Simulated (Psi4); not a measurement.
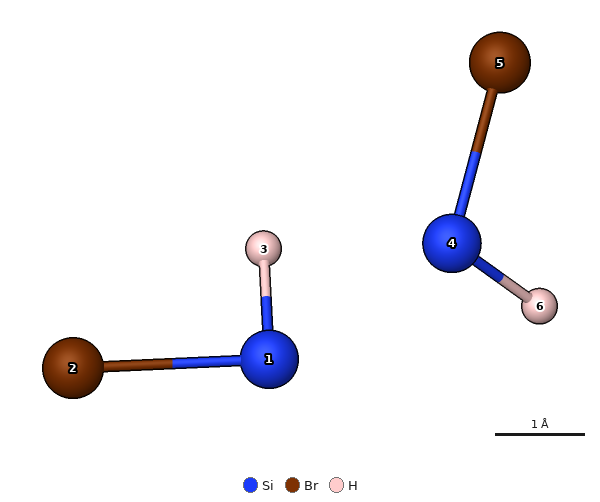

The input geometry (ball-and-stick view, seen at a tilt; atoms are numbered from 1 in the order of the input). Bond lengths as drawn: Br–Si 2.24 Å and H–Si 1.53 Å.

**Interaction calculation, with input and output: Si2H2Br2 (part 1 of 2)**

System: Si2H2Br2.
Method: SAPT0/jun-cc-pV(D+d)Z, RHF (Psi4 1.11).

Input file (job.py)
```python
import psi4

psi4.set_memory('1600 MB')
psi4.set_num_threads(1)
psi4.core.set_output_file('run.log', False)

mol = psi4.geometry("""
0 1
Si    -0.621070     0.543530    -0.291670
Br     1.344530     0.423130     0.785830
H     -0.723470    -0.966670    -0.494170
--
0 1
Si    -3.782540     1.255020     2.025920
Br    -4.725580    -0.781970     2.005480
H     -4.201520     1.580030     0.593780
symmetry c1
no_reorient
no_com
""")

options = {'basis': 'jun-cc-pV(D+d)Z', 'reference': 'rhf', 'scf_type': 'df', 'df_basis_scf': 'def2-universal-jkfit'}
psi4.set_options(options)

E = psi4.energy("sapt0", molecule=mol)
print(f'total energy {E:.8f} hartree = {E * 27.211386:.5f} eV')
for k, v in sorted(psi4.core.scalar_variables().items()):
    print(f'{k:45s} {v:18.10f}')
```

Command:
```bash
python job.py
```

What the program printed
```
=> Loading Basis Set <=

    Name: JUN-CC-PV(D+D)Z
    Role: ORBITAL
    Keyword: BASIS

   => Loading Basis Set <=

    Name: JUN-CC-PV(D+D)Z
    Role: ORBITAL
    Keyword: BASIS

  //>>>>>>>>>>>>>>>>>>>>>>>>>>>>>>>>>>>//
  //              Dimer HF             //
  //<<<<<<<<<<<<<<<<<<<<<<<<<<<<<<<<<<<//

   => Loading Basis Set <=

    Name: JUN-CC-PV(D+D)Z
    Role: ORBITAL
    Keyword: BASIS

         ---------------------------------------------------------
                                   SCF
                              RHF Reference
                        1 Threads,   1525 MiB Core
         ---------------------------------------------------------

  ==> Geometry <==

    Molecular point group: c1
    Full point group: C1

    Geometry (in Angstrom), charge = 0, multiplicity = 1:

       Center              X                  Y                   Z               Mass
    ------------   -----------------  -----------------  -----------------  -----------------
         SI          -0.621070000000     0.543530000000    -0.291670000000    27.976926534650
         BR           1.344530000000     0.423130000000     0.785830000000    78.918337600000
         H           -0.723470000000    -0.966670000000    -0.494170000000     1.007825032230
         SI          -3.782540000000     1.255020000000     2.025920000000    27.976926534650
         BR          -4.725580000000    -0.781970000000     2.005480000000    78.918337600000
         H           -4.201520000000     1.580030000000     0.593780000000     1.007825032230

  Running in c1 symmetry.

  Rotational constants: A =      0.07029  B =      0.00608  C =      0.00589 [cm^-1]
  Rotational constants: A =   2107.34634  B =    182.33332  C =    176.61444 [MHz]
  Nuclear repulsion =  495.242221361671341

  Charge       = 0
  Multiplicity = 1
  Electrons    = 100
  Nalpha       = 50
  Nbeta        = 50

  ==> Algorithm <==

  SCF Algorithm Type is DF.
  DIIS enabled.
  MOM disabled.
  Fractional occupation disabled.
  Guess Type is SAD.
  Energy threshold   = 1.00e-08
  Density threshold  = 1.00e-08
  Integral threshold = 1.00e-12

  ==> Primary Basis <==

  Basis Set: JUN-CC-PV(D+D)Z
    Blend: JUN-CC-PV(D+D)Z
    Number of shells: 54
    Number of basis functions: 126
    Number of Cartesian functions: 134
    Spherical Harmonics?: true
    Max angular momentum: 2

   => Loading Basis Set <=

    Name: DEF2-UNIVERSAL-JKFIT
    Role: JKFIT
    Keyword: DF_BASIS_SCF

  ==> Integral Setup <==

  DFHelper Memory: AOs need 0.097 GiB; user supplied 1.118 GiB.
  SCF_SUBTYPE=INCORE selected. In-core MEM_DF algorithm will be used.
  Using in-core AOs.

  ==> MemDFJK: Density-Fitted J/K Matrices <==

    J tasked:                   Yes
    K tasked:                   Yes
    wK tasked:                   No
    Memory [MiB]:              1144
    Algorithm:                 Core
    Schwarz Cutoff:           1E-12
    Mask sparsity (%):      10.0151
    Fitting Condition:        1E-10

   => Auxiliary Basis Set <=

  Basis Set: DEF2-UNIVERSAL-JKFIT
    Blend: DEF2-UNIVERSAL-JKFIT
    Number of shells: 208
    Number of basis functions: 824
    Number of Cartesian functions: 1092
    Spherical Harmonics?: true
    Max angular momentum: 5

  Minimum eigenvalue in the overlap matrix is 5.7259522738E-03.
  Reciprocal condition number of the overlap matrix is 1.0623719721E-03.
    Using symmetric orthogonalization.

  ==> Pre-Iterations <==

  SCF Guess: Superposition of Atomic Densities via on-the-fly atomic UHF (no occupation information).

   -------------------------
    Irrep   Nso     Nmo
   -------------------------
     A        126     126
   -------------------------
    Total     126     126
   -------------------------

  ==> Iterations <==

                           Total Energy        Delta E     RMS |[F,P]|

   @DF-RHF iter SAD: -5719.62427793961979   -5.71962e+03   0.00000e+00
   @DF-RHF iter   1: -5723.58095966423843   -3.95668e+00   5.71649e-03 DIIS/ADIIS
   @DF-RHF iter   2: -5723.75747723641962   -1.76518e-01   2.15573e-03 DIIS/ADIIS
   @DF-RHF iter   3: -5723.79443831082062   -3.69611e-02   2.50858e-04 DIIS/ADIIS
   @DF-RHF iter   4: -5723.79566926671396   -1.23096e-03   6.86977e-05 DIIS
   @DF-RHF iter   5: -5723.79586404130623   -1.94775e-04   2.25173e-05 DIIS
   @DF-RHF iter   6: -5723.79588606465495   -2.20233e-05   9.76393e-06 DIIS
   @DF-RHF iter   7: -5723.79589304984984   -6.98519e-06   3.89291e-06 DIIS
   @DF-RHF iter   8: -5723.79589424536789   -1.19552e-06   1.10632e-06 DIIS
   @DF-RHF iter   9: -5723.79589433082947   -8.54616e-08   4.67218e-07 DIIS
   @DF-RHF iter  10: -5723.79589434420723   -1.33778e-08   1.37942e-07 DIIS
   @DF-RHF iter  11: -5723.79589434534864   -1.14142e-09   3.96104e-08 DIIS
   @DF-RHF iter  12: -5723.79589434543141   -8.27640e-11   1.48290e-08 DIIS
   @DF-RHF iter  13: -5723.79589434544596   -1.45519e-11   6.50801e-09 DIIS
  Energy and wave function converged.

  ==> Post-Iterations <==

    Orbital Energies [Eh]
    ---------------------

    Doubly Occupied:

       1A   -490.079231     2A   -490.077305     3A    -68.858737
       4A    -68.853931     5A    -65.215851     6A    -65.213962
       7A    -58.572214     8A    -58.571848     9A    -58.571465
      10A    -58.570311    11A    -58.569965    12A    -58.569581
      13A     -9.863748    14A     -9.861905    15A     -7.474248
      16A     -7.472352    17A     -7.470530    18A     -7.468740
      19A     -7.468504    20A     -7.466694    21A     -6.199681
      22A     -6.194905    23A     -4.302107    24A     -4.301512
      25A     -4.299228    26A     -4.297177    27A     -4.296661
      28A     -4.294329    29A     -3.210328    30A     -3.208881
      31A     -3.208420    32A     -3.207013    33A     -3.206504
      34A     -3.204620    35A     -3.202646    36A     -3.202404
      37A     -3.200890    38A     -3.200640    39A     -1.025295
      40A     -1.023815    41A     -0.676845    42A     -0.668901
      43A     -0.498052    44A     -0.496013    45A     -0.444446
      46A     -0.441522    47A     -0.439875    48A     -0.437914
      49A     -0.357386    50A     -0.350318

    Virtual:

      51A     -0.030773    52A      0.014343    53A      0.044742
      54A      0.050941    55A      0.060332    56A      0.065533
      57A      0.076995    58A      0.082180    59A      0.093128
      60A      0.116552    61A      0.119925    62A      0.127398
      63A      0.136197    64A      0.142939    65A      0.146373
      66A      0.154631    67A      0.159688    68A      0.168633
      69A      0.206091    70A      0.229924    71A      0.256568
      72A      0.277552    73A      0.417308    74A      0.446595
      75A      0.450651    76A      0.454095    77A      0.463829
      78A      0.471051    79A      0.477910    80A      0.485098
      81A      0.495526    82A      0.502179    83A      0.536421
      84A      0.548113    85A      0.561531    86A      0.617616
      87A      0.626985    88A      0.664598    89A      0.694987
      90A      0.742819    91A      0.758338    92A      0.767524
      93A      0.771952    94A      0.777627    95A      0.839951
      96A      0.845312    97A      0.850204    98A      0.853268
      99A      0.882167   100A      0.896668   101A      0.927360
     102A      0.933665   103A      0.947171   104A      0.966648
     105A      1.013362   106A      1.050450   107A      1.088786
     108A      1.091691   109A      1.311194   110A      1.329199
     111A      1.653943   112A      1.670361   113A      1.703084
     114A      1.716190   115A      2.148725   116A      2.154299
     117A      3.240398   118A      3.241944   119A      3.252191
     120A      3.259492   121A      3.281324   122A      3.285487
     123A      3.304625   124A      3.311698   125A      3.396103
     126A      3.401093

    Final Occupation by Irrep:
              A
    DOCC [    50 ]
    NA   [    50 ]
    NB   [    50 ]

  @DF-RHF Final Energy: -5723.79589434544596

   => Energetics <=

    Nuclear Repulsion Energy =            495.2422213616713407
    One-Electron Energy =               -8955.3373214781895513
    Two-Electron Energy =                2736.2992057710716836
    Total Energy =                      -5723.7958943454459586

Computation Completed

Properties will be evaluated at   0.000000,   0.000000,   0.000000 [a0]

Properties computed using the SCF density matrix

 Multipole Moments:

 ------------------------------------------------------------------------------------
     Multipole            Electronic (a.u.)      Nuclear  (a.u.)        Total (a.u.)
 ------------------------------------------------------------------------------------

 L = 1.  Multiply by 2.5417464519 to convert [e a0] to [Debye]
 Dipole X            :        349.1864569         -349.4335664           -0.2471095
 Dipole Y            :        -24.5433375           25.0079930            0.4646556
 Dipole Z            :       -231.1864183          230.6882412           -0.4981771
 Magnitude           :                                                    0.7246712

 ------------------------------------------------------------------------------------

	total time  =          6 seconds =       0.10 minutes

  //>>>>>>>>>>>>>>>>>>>>>>>>>>>>>>>>>>>//
  //            Monomer A HF           //
  //<<<<<<<<<<<<<<<<<<<<<<<<<<<<<<<<<<<//

  ==> Geometry <==

    Molecular point group: c1
    Full point group: C1

    Geometry (in Angstrom), charge = 0, multiplicity = 1:

       Center              X                  Y                   Z               Mass
    ------------   -----------------  -----------------  -----------------  -----------------
         SI          -0.621070000000     0.543530000000    -0.291670000000    27.976926534650
         BR           1.344530000000     0.423130000000     0.785830000000    78.918337600000
         H           -0.723470000000    -0.966670000000    -0.494170000000     1.007825032230
      Gh(SI)         -3.782540000000     1.255020000000     2.025920000000    27.976926534650
      Gh(BR)         -4.725580000000    -0.781970000000     2.005480000000    78.918337600000
      Gh(H)          -4.201520000000     1.580030000000     0.593780000000     1.007825032230

  Running in c1 symmetry.

  Rotational constants: A =      0.07029  B =      0.00608  C =      0.00589 [cm^-1]
  Rotational constants: A =   2107.34634  B =    182.33332  C =    176.61444 [MHz]
  Nuclear repulsion =  126.973584171130412

  Charge       = 0
  Multiplicity = 1
  Electrons    = 50
  Nalpha       = 25
  Nbeta        = 25

  ==> Iterations <==

                           Total Energy        Delta E     RMS |[F,P]|

   @DF-RHF iter SAD: -2859.79322728382112   -2.85979e+03   0.00000e+00
   @DF-RHF iter   1: -2861.79741859820797   -2.00419e+00   4.02905e-03 DIIS/ADIIS
   @DF-RHF iter   2: -2861.88182679557121   -8.44082e-02   1.49003e-03 DIIS/ADIIS
   @DF-RHF iter   3: -2861.89858945553033   -1.67627e-02   1.43763e-04 DIIS/ADIIS
   @DF-RHF iter   4: -2861.89893056438086   -3.41109e-04   3.75763e-05 DIIS
   @DF-RHF iter   5: -2861.89897785992389   -4.72955e-05   1.16199e-05 DIIS
   @DF-RHF iter   6: -2861.89898237385614   -4.51393e-06   4.22339e-06 DIIS
   @DF-RHF iter   7: -2861.89898327732544   -9.03469e-07   1.07254e-06 DIIS
   @DF-RHF iter   8: -2861.89898333054634   -5.32209e-08   1.47519e-07 DIIS
   @DF-RHF iter   9: -2861.89898333139672   -8.50378e-10   3.19737e-08 DIIS
   @DF-RHF iter  10: -2861.89898333142719   -3.04681e-11   7.90989e-09 DIIS
  Energy and wave function converged.

  ==> Post-Iterations <==

    Final Occupation by Irrep:
              A
    DOCC [    25 ]
    NA   [    25 ]
    NB   [    25 ]

  @DF-RHF Final Energy: -2861.89898333142719

   => Energetics <=

    Nuclear Repulsion Energy =            126.9735841711304118
    One-Electron Energy =               -4236.6415956387227197
    Two-Electron Energy =                1247.7690281361649340
    Total Energy =                      -2861.8989833314271891

Computation Completed

Properties will be evaluated at   0.000000,   0.000000,   0.000000 [a0]

Properties computed using the SCF density matrix

 Multipole Moments:

 ------------------------------------------------------------------------------------
     Multipole            Electronic (a.u.)      Nuclear  (a.u.)        Total (a.u.)
 ------------------------------------------------------------------------------------

 L = 1.  Multiply by 2.5417464519 to convert [e a0] to [Debye]
 Dipole X            :        -71.6572888           71.1294803           -0.5278085
 Dipole Y            :        -40.6570778           40.5389718           -0.1181060
 Dipole Z            :        -43.6342923           43.3248060           -0.3094862
 Magnitude           :                                                    0.6231473

 ------------------------------------------------------------------------------------

	total time  =          5 seconds =       0.08 minutes

  //>>>>>>>>>>>>>>>>>>>>>>>>>>>>>>>>>>>//
  //            Monomer B HF           //
  //<<<<<<<<<<<<<<<<<<<<<<<<<<<<<<<<<<<//

  ==> Geometry <==

    Molecular point group: c1
    Full point group: C1

    Geometry (in Angstrom), charge = 0, multiplicity = 1:
```

Run time: the Psi4 run behind this (6 atoms in its input) took 26 s (wall time) on one thread of Intel Xeon at 2.6 GHz (Ice Lake). The host was shared with other jobs, which can slow a run.
